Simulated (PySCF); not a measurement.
```yaml
atoms:
  - { symbol: C, position_ang: [-1.0487, -1.1737, 0.0305] }
  - { symbol: C, position_ang: [-1.0624, 0.3108, -0.0700] }
  - { symbol: N, position_ang: [-2.1428, 0.9181, -0.2563] }
  - { symbol: C, position_ang: [0.2798, 1.0258, 0.0208] }
  - { symbol: O, position_ang: [1.2172, 0.3521, 0.9013] }
  - { symbol: C, position_ang: [2.2265, -0.3278, 0.4321] }
  - { symbol: F, position_ang: [2.0669, -1.6684, 0.3034] }
  - { symbol: F, position_ang: [2.8230, 0.1191, -0.6937] }
  - { symbol: H, position_ang: [-2.0604, -1.5533, -0.0659] }
  - { symbol: H, position_ang: [-0.6328, -1.4744, 0.9907] }
  - { symbol: H, position_ang: [-0.4225, -1.6001, -0.7516] }
  - { symbol: H, position_ang: [-2.0997, 1.9321, -0.3101] }
  - { symbol: H, position_ang: [0.7067, 1.1086, -0.9854] }
  - { symbol: H, position_ang: [0.1486, 2.0307, 0.4320] }
```

Geometry: GFN2-xTB.

All numbers below come from UKS B3LYP, pcH-1 on C F H N O, non-relativistic, mean-field spin-orbit, GIAO in PySCF 2.14.0, density-fitted response routines.

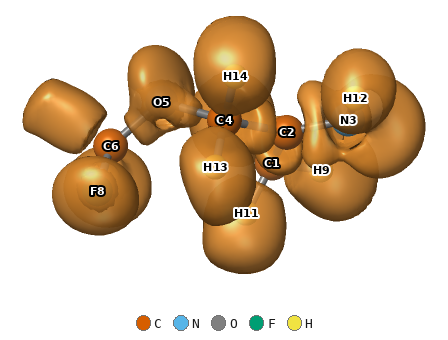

C4H6F2NO (SMILES [H]/N=C(/C)CO[C](F)F) (doublet). Isosurface of the electron localisation function at 0.75 (orange), seen at an oblique angle. Only the valence region is drawn (cores and ρ < 0.01 e/Å³ removed).

**Identify the bonds, lone pairs and shells in this picture.**

The ELF exceeds this value in two regions between bonded C–C atoms (shared pairs), five regions around hydrogen nuclei, two regions on F in which the atom's valence shell and bonds are merged, one region on O in which the atom's valence shell and bonds are merged, one lobe on C, pointing away from the bonds (non-bonding electrons) and one joined region spread over several atoms (H, N), in which their bonds and any lone pairs are merged. Profiles from the grid: C–N (1.25 Å): the ELF peaks at about 0.90 between the atoms: a multiple bond. C–O (1.30 Å): the ELF peaks at about 0.90 between the atoms: a short, strongly polar bond.

Run time: the PySCF run behind this (14 atoms in its input) took 44 s (wall time) on one thread of Arm Neoverse V2, with a peak memory of 0.96 GiB. The host was shared, so the time is rough.
